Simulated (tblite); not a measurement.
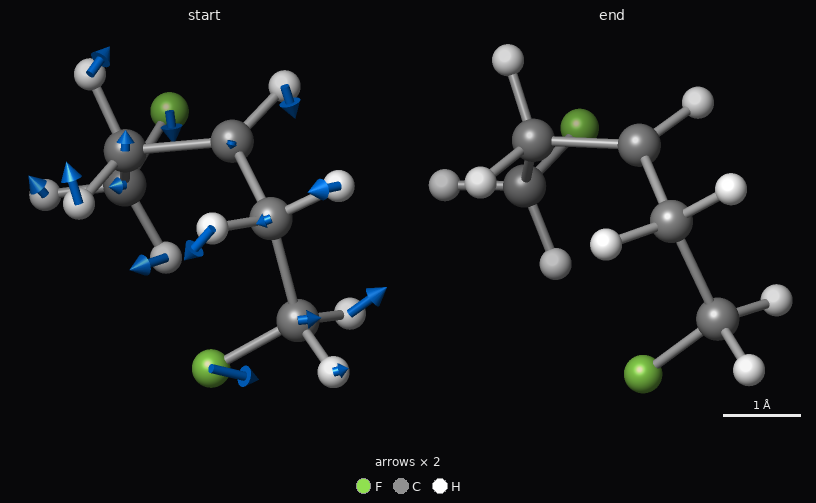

The structure of C5H9F2 (multiplicity 2) before (left) and after (right) a relaxation, at one scale. The blue arrows give the displacements, 2 times their true length.

The picture is a ball-and-stick view, seen from a free direction.

These are results of GFN2-xTB geometry optimisation, gas phase (tblite 0.8.0), not measurements. 

**What changed between the two?**

After 83 geometry steps the energy has fallen by 0.099 eV. The atom that moves furthest after the best rigid fit is an F atom (0.40 Å). Largest moves by element: F 0.40 Å, H 0.32 Å, C 0.15 Å. Some distances before and after: C–C 1.514 → 1.478 Å, C–C 1.509 → 1.541 Å, C–F 1.359 → 1.373 Å, C–H 1.108 → 1.095 Å. Bond angles that change, for instance: C–C–H 106.6° → 110.2°, C–C–H 109.6° → 106.2°, C–C–H 107.5° → 110.4°. Groups turn about C–C by about 20°. The run took 0.4 s on 1 thread of Arm Neoverse V1, on a shared host.
